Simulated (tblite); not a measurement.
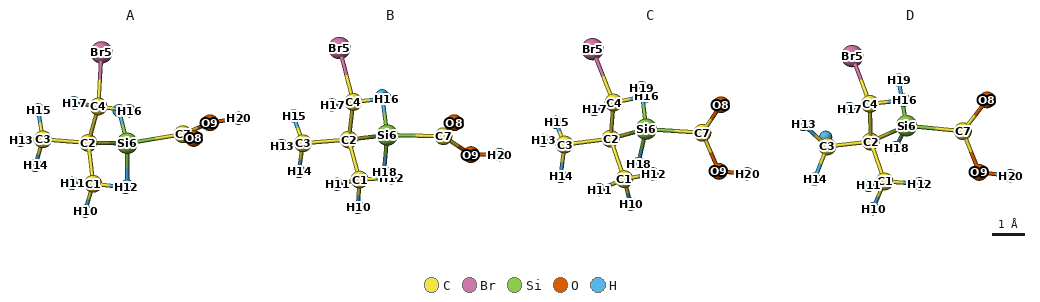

4 geometries from one relaxation of C5H11BrO2Si, in shuffled order. The picture is a ball-and-stick view, seen at a tilt.

Theory: GFN2-xTB geometry optimisation, gas phase in tblite. 

**Put them in the order of the run, from the start to the converged end.**

D, C, B, A. They are steps 0, 50, 125, 206, at +41.0 kcal/mol, +3.14 kcal/mol, +0.87 kcal/mol relative to the last. H20 moves most after the best rigid fit: 1.97 Å. By element the largest moves are H 1.97 Å, O 1.82 Å, Br 0.94 Å, Si 0.57 Å, C 0.38 Å. Some distances before and after: Br5–H19 2.206 → 3.152 Å, C3–Br5 2.988 → 3.349 Å, Br5–Si6 3.058 → 3.338 Å, Si6–C7 1.836 → 1.921 Å. Among the angles between lasting bonds that change: C2–Si6–H19 105.5° → 114.3°, C2–C4–H16 104.6° → 111.1°, C2–Si6–C7 113.4° → 107.1°. Among other motions, groups turn about Si6–C7 by about 130°, C2–C3 by about 55°, C2–Si6 by about 35°. The energy falls by 41.0 kcal/mol in 206 geometry steps. Cost: 1.7 s on 1 thread of Arm Neoverse V2, on a shared host.
